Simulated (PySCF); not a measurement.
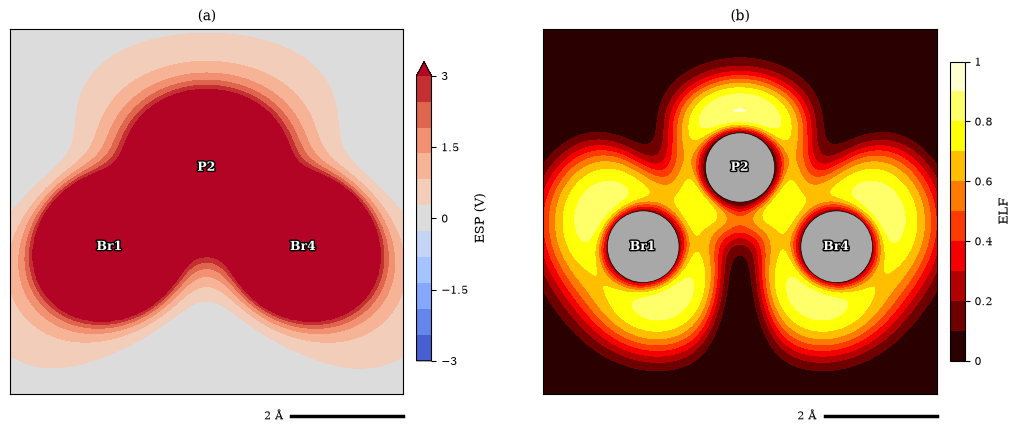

*Br₃P (SMILES BrP(Br)Br). (a) electrostatic potential; (b) electron localisation function on the plane of atoms Br1, P2 and Br4. Grey discs cover the atomic cores in the ELF map.*

Geometry: PBE0-D3(BJ)/def2-SVP.

Level of theory: PBE/pcSseg-1 Br:x2c-TZVPall-2c, SCF density, gas phase, X2C (PySCF).

```xyz
4

Br    1.9758    0.0066   -0.2747
P    -0.0245   -0.0003    0.7237
Br   -1.0345    1.7097   -0.2982
Br   -1.0049   -1.7456   -0.2671
```

Q: Read the bonding off the picture.

A: Atoms in the plane: Br and P. P–Br (2.24 Å): the ELF peaks at about 0.80 between the atoms (localised, covalent bonding). The ELF also peaks beside Br1, Br4 and P2, away from the bonds: lone-pair regions. The potential has no marked negative region in this plane.

Time and hardware: the PBE/pcSseg-1 Br:x2c-TZVPall-2c NMR shielding run behind this (4 atoms in its input) took 63 s of wall time on one thread of Intel Xeon Platinum 8375C, with a peak memory of 0.99 GiB. The host was shared with other jobs, which can slow a run.
